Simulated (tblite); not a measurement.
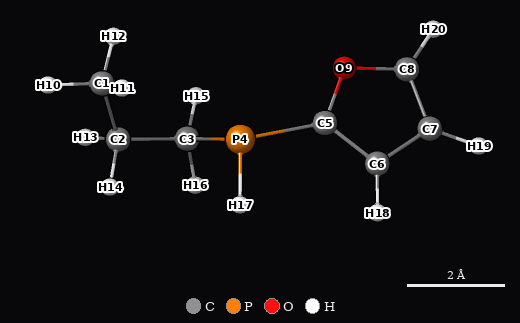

Starting structure of C7H11OP. The picture is a ball-and-stick view, seen at a tilt.

Computed with tblite, GFN2-xTB geometry optimisation, gas phase.

```xyz
20

C    -3.0157    0.9522   -0.2897
C    -2.6410   -0.5019   -0.2525
C    -1.1836   -0.7657   -0.5874
P    -0.1724    0.1866    0.6560
C     1.6060    0.2036    0.1617
C     2.6710   -0.3504    0.8318
C     3.7903   -0.0628    0.0489
C     3.3567    0.6431   -1.0458
O     2.0509    0.7737   -0.9474
H    -4.1387    0.9819   -0.2135
H    -2.6645    1.5173    0.5878
H    -2.7423    1.4536   -1.2235
H    -3.2673   -1.0244   -0.9949
H    -2.8517   -0.9635    0.7503
H    -0.9569   -0.4473   -1.6145
H    -0.9967   -1.8426   -0.3956
H    -0.2265   -0.5345    1.9298
H     2.6408   -0.8976    1.7811
H     4.8010   -0.3463    0.2843
H     3.9355    1.0358   -1.8797
```

> What does the optimiser find from here?

The energy falls by 19.4 kcal/mol in 122 geometry steps. The atom that moves furthest after the best rigid fit is H16 (0.70 Å). Largest moves by element: H 0.70 Å, P 0.51 Å, C 0.42 Å, O 0.12 Å. Some distances before and after: P4–H17 1.465 → 1.401 Å, C1–H10 1.126 → 1.087 Å, P4–C5 1.846 → 1.808 Å, C2–H14 1.124 → 1.093 Å. Among the angles between lasting bonds that change: C3–P4–C5 110.4° → 97.5°, C5–P4–H17 105.8° → 93.5°, C3–P4–H17 108.0° → 95.6°.

History of the run:

```csv
step,"E − E(0), kcal/mol"
0,0.00
1,-6.60
2,-9.79
3,-13.21
4,-14.46
5,-15.37
6,-16.07
7,-16.64
8,-16.92
9,-17.10
10,-17.23
16,-17.78
22,-18.12
28,-18.41
34,-18.98
39,-19.20
45,-19.25
51,-19.26
57,-19.27
63,-19.28
69,-19.29
75,-19.32
81,-19.34
87,-19.36
93,-19.36
98,-19.36
104,-19.37
110,-19.37
116,-19.38
122,-19.39
```

The structure at the end:

```xyz
20

C    -3.2213    0.7845   -0.2952
C    -2.4872   -0.5472   -0.2324
C    -1.0003   -0.3917   -0.5338
P    -0.1351    0.6901    0.7239
C     1.5632    0.2745    0.2622
C     2.5540   -0.4588    0.8561
C     3.6898   -0.3272    0.0248
C     3.3118    0.4816   -1.0018
O     2.0316    0.8565   -0.8638
H    -4.2754    0.6530   -0.0630
H    -2.7903    1.4808    0.4230
H    -3.1362    1.2202   -1.2883
H    -2.9233   -1.2411   -0.9565
H    -2.6111   -0.9836    0.7622
H    -0.8645    0.0850   -1.5097
H    -0.5072   -1.3680   -0.5597
H    -0.1727   -0.2488    1.7624
H     2.4763   -1.0195    1.7655
H     4.6521   -0.7728    0.1728
H     3.8406    0.8434   -1.8616
```

The end point in the same view:

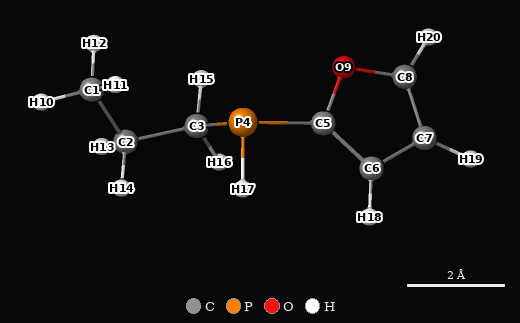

Run time: the GFN2-xTB geometry optimisation behind this (20 atoms in its input) took 0.74 s of wall time on one thread of Arm Neoverse V2, with a peak memory of 0.18 GiB. The host was shared with other jobs, which can slow a run.
